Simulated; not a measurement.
# Simulated STM of Cu(310), part 2 of 3

Aim: Tersoff-Hamann images and vacuum spectra of Cu(310).

Plane-wave DFT, PBEsol, built-in PAW (the session's first sound run).

So far, work function, upper face (eV): step 2 (relaxation) 4.44.

## 3. Images and spectra

This step: plane-wave DFT, PBEsol, built-in PAW; Tersoff-Hamann images.

In the Tersoff-Hamann model the current follows the density of the states between the Fermi level and the bias, at the tip's place. That density is a faint tail, so the mesh is dense, empty bands are added and converged tightly, and narrow windows give the spectrum.

input.yaml reads:

```yaml
crystal:
  lattice:
    - [3.61, 0.0, 0.0]
    - [0.0, 5.70791118, 0.0]
    - [0.0, 0.0, 25.5618667649]
  atoms:
    - { symbol: Cu, position: [0.5, 0.9, 0.3325265748] }
    - { symbol: Cu, position: [0.0, 0.2, 0.3548563648] }
    - { symbol: Cu, position: [0.5, 0.5, 0.3771861548] }
    - { symbol: Cu, position: [0.0, 0.8, 0.3995159449] }
    - { symbol: Cu, position: [0.5, 0.1, 0.4218457349] }
    - { symbol: Cu, position: [0.0, 0.4017624682, 0.441431035] }
    - { symbol: Cu, position: [0.5, 0.7009324948, 0.4642779088] }
    - { symbol: Cu, position: [0.0, 0.001886805, 0.4860834735] }
    - { symbol: Cu, position: [0.5, 0.3030783589, 0.5075773835] }
    - { symbol: Cu, position: [0.0, 0.6008688201, 0.529219907] }
    - { symbol: Cu, position: [0.5, 0.9000892155, 0.5508673097] }
    - { symbol: Cu, position: [0.0, 0.2007727648, 0.5717910497] }
    - { symbol: Cu, position: [0.5, 0.5132534673, 0.5957207678] }
    - { symbol: Cu, position: [0.0, 0.8086602575, 0.6162931917] }
    - { symbol: Cu, position: [0.5, 0.1088381585, 0.6345944017] }
    - { symbol: Cu, position: [0.0, 0.4003708457, 0.6536281171] }
kpoints:
  mp_grid: { grid: [16, 12, 1] }
hamiltonian:
  xc: pbesol
scf:
  occupations: { method: fermi_dirac, width: 0.05 }
  convergence: { dr2_threshold: 1.0e-09 }
  n_extra_bands: 31
efield:
  axis: 3
  dipole_correction: true
  ramp_position: 0.97
  ramp_width: 0.06
output:
  band_densities:
    - { e_range: [-0.05, 0] }
    - { e_range: [-0.4, 0] }
    - { e_range: [-1.2, 0] }
    - { e_range: [0, 0.05] }
    - { e_range: [0, 0.4] }
    - { e_range: [0, 1.2] }
    - { e_range: [-2.0, -1.8] }
    - { e_range: [-1.8, -1.6] }
    - { e_range: [-1.6, -1.4] }
    - { e_range: [-1.4, -1.2] }
    - { e_range: [-1.2, -1.0] }
    - { e_range: [-1.0, -0.8] }
    - { e_range: [-0.8, -0.6] }
    - { e_range: [-0.6, -0.4] }
    - { e_range: [-0.4, -0.2] }
    - { e_range: [-0.2, 0.0] }
    - { e_range: [0.0, 0.2] }
    - { e_range: [0.2, 0.4] }
    - { e_range: [0.4, 0.6] }
    - { e_range: [0.6, 0.8] }
    - { e_range: [0.8, 1.0] }
    - { e_range: [1.0, 1.2] }
    - { e_range: [1.2, 1.4] }
    - { e_range: [1.4, 1.6] }
    - { e_range: [1.6, 1.8] }
    - { e_range: [1.8, 2.0] }
  band_residual_tolerance: 0.0001
  dos: { projected: true, e_range: [-5, 4] }
  write_potential: true
  write_density: true
  volumetric_format: npy
```

Started as:

```bash
$ dft run input.yaml --threads 4 --pin off --max-ram 12288MiB --backend cpu --events-out ev --progress --plain --runs-dir out
```

Numbers of over 12 decimals in the logs are rounded to 6 here.

What it wrote:

```text
[...]
Crystal: 16 atoms, lattice volume = 526.717 Å³
Basis set: ecut = 420 eV, 10259 PW (Γ)
Bands: 183, of which v1, the nominal top of the filled ones, is band 152 counted from 1 (151 counted from 0)
Symmetry: 2 space group operations
[...]
k-points: 63 of 192 (time reversal used)
[...]
SCF iter   1: F=—  HF=-105415.173651 eV  |F-HF|=—  |Δ(HF+E_count)|=         —  Δρ=1.19e-2  dr2=4.71e-1  ethr=1.77e-3  p=-0.006 e·Å  D=-2.19e-3 V/Å  ΔV_dip=0.06 eV  dr2_dipole=9.48e-3  V_vac-E_F(+/−)=4.30/4.25 eV  ⟨swp⟩=6.5  Hψ=46310  notcnv=0  defer=864
[...]
SCF iter  13: F=-105415.096003 eV  HF=-105415.096003 eV  |F-HF|=2.05e-9  |Δ(HF+E_count)|=   5.50e-9  Δρ=3.49e-7  dr2=5.01e-10  ethr=1.00e-12  p=-0.007 e·Å  D=-2.52e-3 V/Å  ΔV_dip=0.06 eV  dr2_dipole=6.41e-16  V_vac-E_F(+/−)=4.40/4.33 eV  ⟨swp⟩=19.6  Hψ=56432  notcnv=0
SCF 1 converged in 13 iterations: F = -105415.096003 eV  dr2 = 5.01e-10
[...]
SCF converged after 13 iterations
Free energy (F): -105415.096003 eV
[...]
Internal energy: -105415.055469 eV  (E = F + TS)
E sigma→0 (E₀):  -105415.075736 eV
Entropy (-TS):   -0.040534 eV (-2.533 meV/atom)
Fermi energy:    3.184970 eV
Dipole field:    D = -0.002522 V/Å  (p = -0.007342 e·Å, saw-weighted, corrected)
Work function:   Φ+ = 4.3963 eV   Φ− = 4.3319 eV
[...]
--- Band table (eV; the first three rows and the last of 63) ---
  k-point 0: bands = [... 148 lower, 1.9249, 1.9831, 2.5355, 2.5645, 3.2308, 3.8396, 3.8936, 5.1626, ... 27 higher]
  k-point 1: bands = [... 148 lower, 1.9150, 2.1521, 2.2374, 2.9482, 3.2339, 3.4012, 4.4881, 5.0906, ... 27 higher]
  k-point 2: bands = [... 148 lower, 1.9043, 1.9651, 2.6804, 2.7956, 3.2087, 3.7630, 4.5169, 5.0502, ... 27 higher]
  k-point 62: bands = [... 148 lower, 2.1502, 2.1869, 2.2468, 2.2486, 2.5946, 2.6039, 3.2396, 3.2605, ... 27 higher]
--- Band densities, each state counted as filled ---
  window                                       electrons  max residual (eV)  cut levels
  e_range: [-0.05, 0]                           0.104167             1.0e-6           0
  e_range: [-0.4, 0]                            1.833333             1.1e-6           0
  e_range: [-1.2, 0]                            6.687500             1.4e-6           0
  e_range: [0, 0.05]                            0.302083             5.5e-6           0
  e_range: [0, 0.4]                             2.364583             2.8e-5           0
  e_range: [0, 1.2]                             5.916667             2.8e-5           0
  e_range: [-2, -1.8]                          13.041667             1.1e-6           0
  e_range: [-1.8, -1.6]                        16.052083             1.0e-6           0
  e_range: [-1.6, -1.4]                        11.677083             1.6e-6           0
  e_range: [-1.4, -1.2]                         2.947917             1.3e-6           0
  e_range: [-1.2, -1]                           1.364583             1.4e-6           0
  e_range: [-1, -0.8]                           1.177083             1.3e-6           0
  e_range: [-0.8, -0.6]                         1.218750             1.2e-6           0
  e_range: [-0.6, -0.4]                         1.093750             1.2e-6           0
  e_range: [-0.4, -0.2]                         0.854167             1.1e-6           0
  e_range: [-0.2, 0]                            0.979167             1.1e-6           0
  e_range: [0, 0.2]                             1.218750             2.3e-5           0
  e_range: [0.2, 0.4]                           1.145833             2.8e-5           0
  e_range: [0.4, 0.6]                           0.979167             2.7e-5           0
  e_range: [0.6, 0.8]                           1.000000             1.7e-5           0
  e_range: [0.8, 1]                             0.843750             1.7e-5           0
  e_range: [1, 1.2]                             0.729167             1.4e-5           0
  e_range: [1.2, 1.4]                           1.114583             4.7e-5           0
  e_range: [1.4, 1.6]                           1.020833             1.3e-5           0
  e_range: [1.6, 1.8]                           0.875000             1.3e-5           0
  e_range: [1.8, 2]                             1.031250             2.6e-5           0
```

The job ended after 4 min (4 threads of Intel Xeon Platinum 8488C (Sapphire Rapids), shared host; peak memory 6.5 GiB).

Numbers from this step:

* energy at zero smearing: -105415.0757 eV
* work function, upper face: 4.396 eV
* work function, lower face: 4.332 eV
* dipole along the normal: -0.007342 e·Å
* decay constant at -0.05 V: 1.255 Å⁻¹
* decay constant at -0.4 V: 1.192 Å⁻¹
* decay constant at -1.2 V: 1.224 Å⁻¹
* decay constant at +0.05 V: 1.077 Å⁻¹
* decay constant at +0.4 V: 1.071 Å⁻¹
* decay constant at +1.2 V: 1.055 Å⁻¹
* step between the vacuum levels: 0.06447 eV

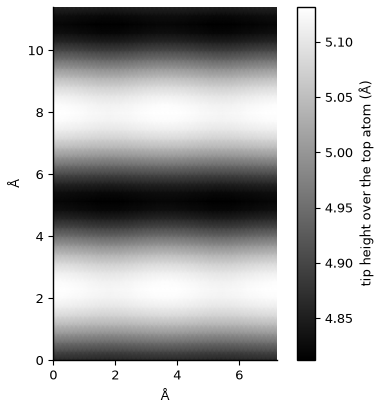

Tip height over the top atom over a1 and a2. Constant current at the density 1.660e-06 e/Å^3, sample bias +0.4 V. The cell is repeated, with its origin at the lower left corner.

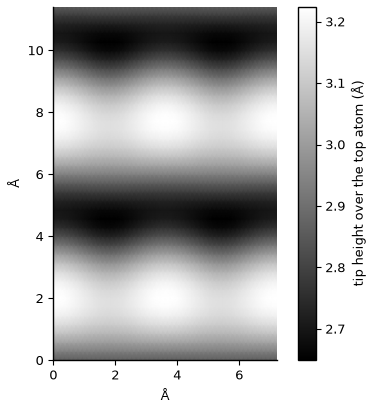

Tip height over the top atom over a1 and a2. Constant current at the density 3.323e-04 e/Å^3, sample bias +1.2 V. The cell is repeated, with its origin at the lower left corner.

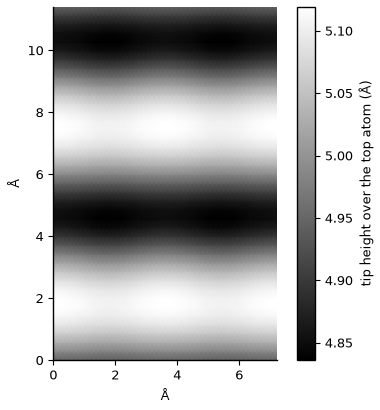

Tip height over the top atom over a1 and a2. Constant current at the density 4.907e-06 e/Å^3, sample bias +1.2 V. The cell is repeated, with its origin at the lower left corner.

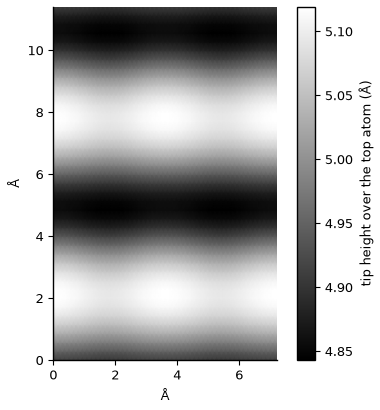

Tip height over the top atom over a1 and a2. Constant current at the density 7.667e-07 e/Å^3, sample bias -1.2 V. The cell is repeated, with its origin at the lower left corner.

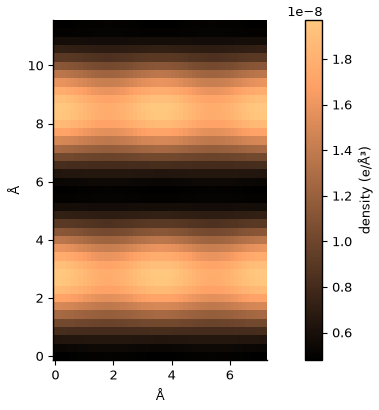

Density over a1 and a2. Constant height 5 Å over the top atom, sample bias -0.05 V. The cell is repeated, with its origin at the lower left corner.

The local density of states 4 A over the top atom by energy, zero at the Fermi level; values in e/(Å³ eV):

```tsv
energy (eV)	mean over the cell	over Cu (atom 16)
-1.90	7.7e-6	1.1e-5
-1.70	6.0e-6	1.0e-5
-1.50	5.0e-6	9.5e-6
-1.30	8.0e-6	1.2e-5
-1.10	1.0e-5	1.6e-5
-0.90	7.2e-6	1.1e-5
-0.70	6.2e-6	8.6e-6
-0.50	5.9e-6	8.2e-6
-0.30	6.9e-6	1.0e-5
-0.10	9.0e-6	1.4e-5
-0.03	2.9e-6	4.9e-6
0.03	2.7e-5	4.1e-5
0.10	3.3e-5	4.8e-5
0.30	4.0e-5	6.1e-5
0.50	3.2e-5	4.4e-5
0.70	3.7e-5	5.0e-5
0.90	3.5e-5	4.5e-5
1.10	3.2e-5	4.3e-5
1.30	3.2e-5	3.4e-5
1.50	4.0e-5	4.5e-5
1.70	3.2e-5	4.1e-5
1.90	9.3e-5	1.1e-4
```

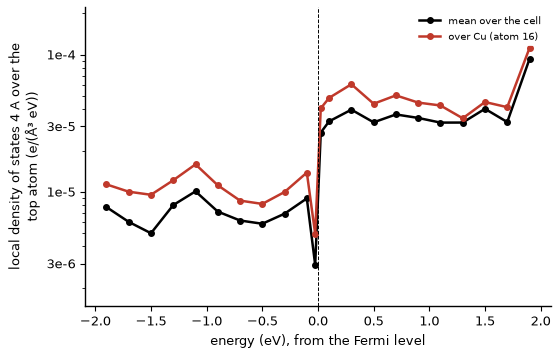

Local density of states 4 A over the top atom against energy.

States from -0.05 to 0 eV. Table of planar mean of the window's density by height over the top atom:

```tsv
height over the top atom (Å)	planar mean of the window's density (e/Å³)
1.50	6.0e-5
1.75	3.5e-5
2.00	1.9e-5
2.25	1.1e-5
2.50	5.9e-6
2.75	3.2e-6
3.00	1.8e-6
3.25	9.5e-7
3.50	5.1e-7
3.75	2.7e-7
4.00	1.5e-7
4.25	7.8e-8
4.50	4.2e-8
4.75	2.2e-8
5.00	1.2e-8
5.25	6.2e-9
5.50	3.3e-9
5.75	1.7e-9
6.00	9.2e-10
6.25	4.9e-10
6.50	2.6e-10
6.75	1.4e-10
7.00	7.2e-11
```

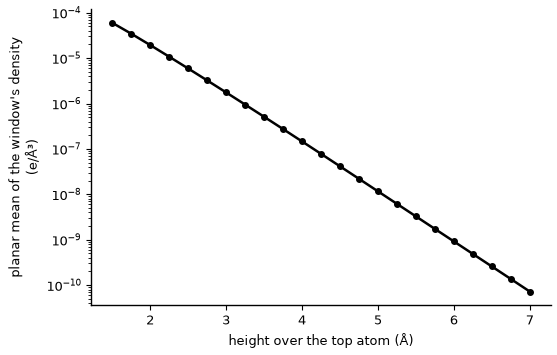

Planar mean of the window's density, plotted against height over the top atom.

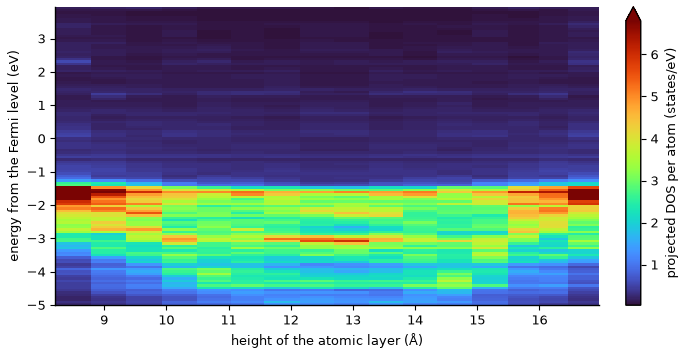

Projected DOS per atom over height of the atomic layer and energy from the Fermi level. Layers: Cu Cu Cu Cu Cu Cu Cu Cu Cu Cu Cu Cu Cu Cu Cu Cu from below.

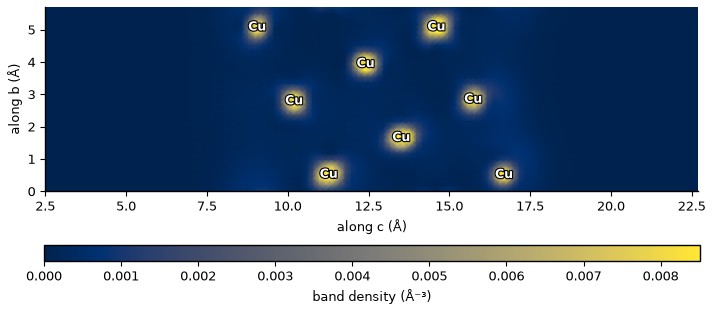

Band density in the cb plane at fractional x = 0.000, with atoms of Cu within 0.2 Å of it. The map starts off the cell's origin, so that atoms lie inside it. The far vacuum is left out of the map.

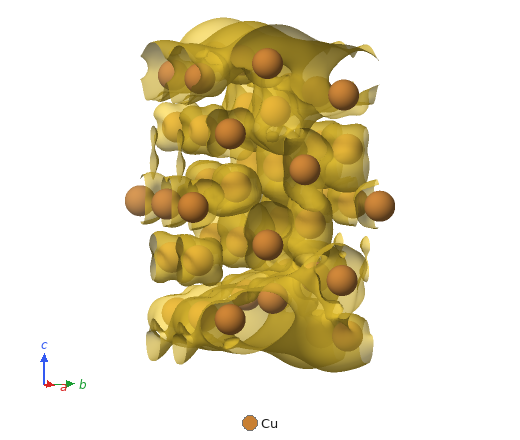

Surface of band density = 3.3e-4 Å⁻³, which holds about 70 % of the integral of its size. 2×1×1 cells are drawn.

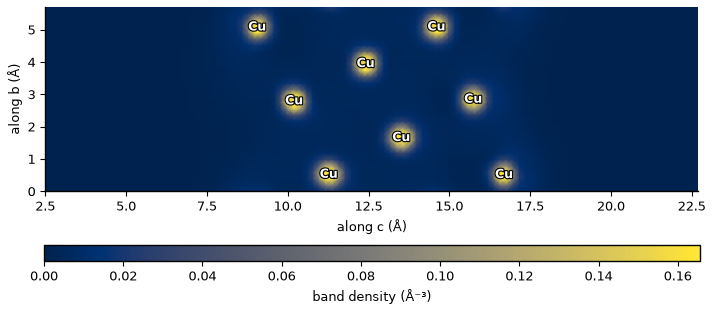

Band density in the cb plane at fractional x = 0.000, with atoms of Cu within 0.2 Å of it. The map starts off the cell's origin, so that atoms lie inside it. The far vacuum is left out of the map.

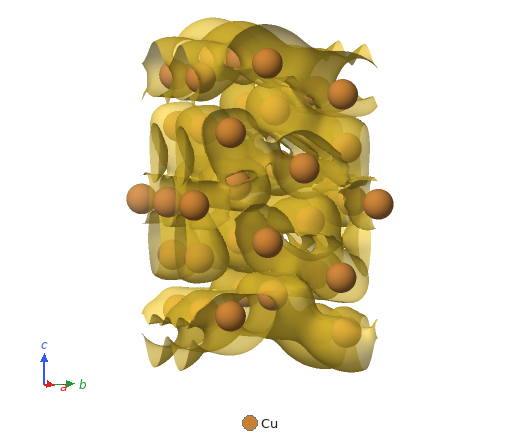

Surface of band density = 0.0052 Å⁻³, which holds about 70 % of the integral of its size. 2×1×1 cells are drawn.

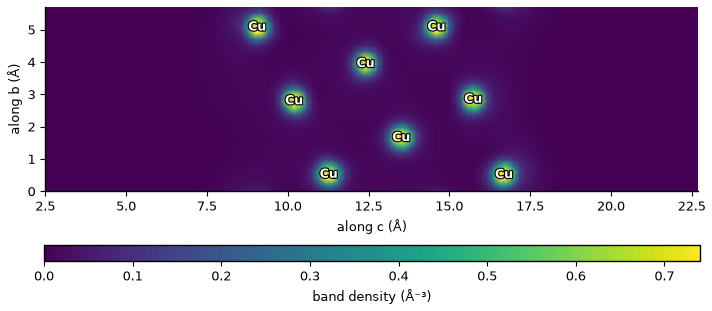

Band density in the cb plane at fractional x = 0.000, with atoms of Cu within 0.2 Å of it. The map starts off the cell's origin, so that atoms lie inside it. The far vacuum is left out of the map.

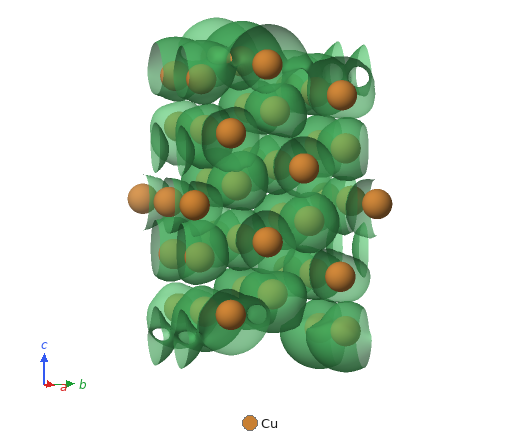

Surface of band density = 0.018 Å⁻³, which holds about 70 % of the integral of its size. 2×1×1 cells are drawn.

By hand: a state at energy E under a flat barrier decays with κ = 0.512 √(barrier in eV) Å⁻¹. For the window at +0.05 V the mean barrier is 4.40 − (+0.03) = 4.37 eV, so κ = 1.07 Å⁻¹ for states at the zone centre; the fit gives 1.08 Å⁻¹. The two agree.

Over the biases and setpoints the corrugation runs from 0.28 to 0.66 Å.

## 4. Another functional: hamiltonian.xc = "r2scan"

This step: plane-wave DFT, r2SCAN, built-in PAW; Tersoff-Hamann images, but for the change named below.

The geometry is kept and the functional is r2SCAN; other changes against the main runs: but for the change named below files and cutoff 420 → 500.

input.yaml, the sections that differ from step 3:

```yaml
hamiltonian:
  xc: r2scan
output:
  band_densities: [{ e_range: [-0.4, 0] }, { e_range: [0, 0.4] }]
  write_potential: true
  write_density: true
  volumetric_format: npy
# crystal, kpoints, scf, efield: as in step 3
```

What it wrote:

```text
[...]
Crystal: 16 atoms, lattice volume = 526.717 Å³
Basis set: ecut = 500 eV, 13433 PW (Γ), exchange–correlation on 108×180×768 points (64 copies of the dense FFT grid, shifted against one another)
Bands: 183, of which v1, the nominal top of the filled ones, is band 152 counted from 1 (151 counted from 0)
Symmetry: 2 space group operations
[...]
k-points: 63 of 192 (time reversal used)
[...]
SCF iter   1: F=—  HF=-106095.106963 eV  |F-HF|=—  |Δ(HF+E_count)|=         —  Δρ=2.56e-2  dr2=2.02e0  dr2_τ=1.44e-2  ethr=1.77e-3  p=-0.006 e·Å  D=-2.19e-3 V/Å  ΔV_dip=0.06 eV  dr2_dipole=2.79e-3  V_vac-E_F(+/−)=4.55/4.49 eV  ⟨swp⟩=6.5  Hψ=46265  notcnv=0  defer=884
[...]
SCF iter  19: F=-106094.802953 eV  HF=-106094.802953 eV  |F-HF|=7.28e-11  |Δ(HF+E_count)|=  1.46e-11  Δρ=1.69e-7  dr2=5.72e-10  dr2_τ=5.43e-13  ethr=1.00e-12  p=-0.008 e·Å  D=-2.77e-3 V/Å  ΔV_dip=0.07 eV  dr2_dipole=7.03e-11  V_vac-E_F(+/−)=4.27/4.20 eV  ⟨swp⟩=4.8  Hψ=28580  notcnv=0
SCF 1 converged in 19 iterations: F = -106094.802953 eV  dr2 = 5.72e-10
[...]
SCF converged after 19 iterations
an eigenvalue changed by more than its tolerance at an iteration that met the thresholds in force, so the SCF went on 2 times, its first undamped step at iteration 16: the last check found none over its tolerance
Free energy (F): -106094.802953 eV
[...]
Internal energy: -106094.765243 eV  (E = F + TS)
E sigma→0 (E₀):  -106094.784098 eV
Entropy (-TS):   -0.037711 eV (-2.357 meV/atom)
Fermi energy:    3.262108 eV
Dipole field:    D = -0.002760 V/Å  (p = -0.008034 e·Å, saw-weighted, corrected)
Work function:   Φ+ = 4.2724 eV   Φ− = 4.2018 eV
[...]
--- Band table (eV; the first three rows and the last of 63) ---
  k-point 0: bands = [... 148 lower, 1.8988, 1.9871, 2.5697, 2.6026, 3.3179, 3.9492, 4.0116, 5.2952, ... 27 higher]
  k-point 1: bands = [... 148 lower, 1.8891, 2.1692, 2.2599, 3.0143, 3.3141, 3.4943, 4.6347, 5.2444, ... 27 higher]
  k-point 2: bands = [... 148 lower, 1.8776, 1.9615, 2.7483, 2.8471, 3.2960, 3.8762, 4.6550, 5.2091, ... 27 higher]
  k-point 62: bands = [... 148 lower, 2.1533, 2.1907, 2.2569, 2.2585, 2.6376, 2.6473, 3.3109, 3.3334, ... 27 higher]
--- Band densities, each state counted as filled ---
  window                                       electrons  max residual (eV)  cut levels
  e_range: [-0.4, 0]                            1.750000             1.8e-6           0
  e_range: [0, 0.4]                             2.239583             4.2e-6           0
```

Elapsed: 8.7 min, on 4 threads; peak memory 8.9 GiB; 35 min of CPU time.

This step gave:

```
energy at zero smearing        : -106094.7841 eV
work function, upper face      : 4.272 eV
work function, lower face      : 4.202 eV
dipole along the normal        : -0.008034 e·Å
decay constant at -0.4 V       : 1.197 Å⁻¹
decay constant at +0.4 V       : 1.080 Å⁻¹
step between the vacuum levels : 0.07055 eV
```

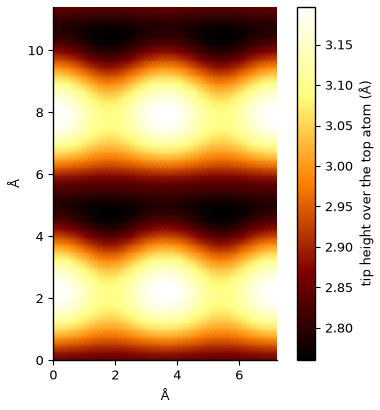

Tip height over the top atom over a1 and a2. Constant current at the density 3.452e-05 e/Å^3, sample bias -0.4 V. The cell is repeated, with its origin at the lower left corner.

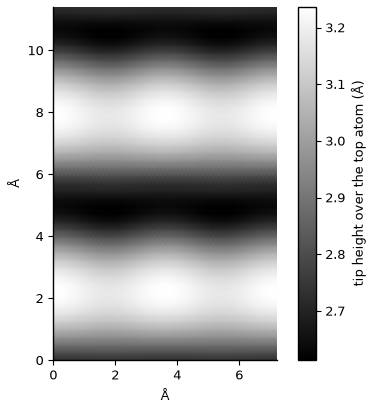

Tip height over the top atom over a1 and a2. Constant current at the density 1.190e-04 e/Å^3, sample bias +0.4 V. The cell is repeated, with its origin at the lower left corner.

The work function comes to 4.27 eV, -0.12 eV from the first level.

[end of part 2 of 3]

[Logs are printed without paths, hosts, clocks, repeated set-up lines and the standing remarks that a program may print on its own settings, such as how far it seeks lower states.]

[Hosts, paths, dates, database ids (printed as entryN), source tags and the programs' standing remarks are cut or masked in the printed files.]
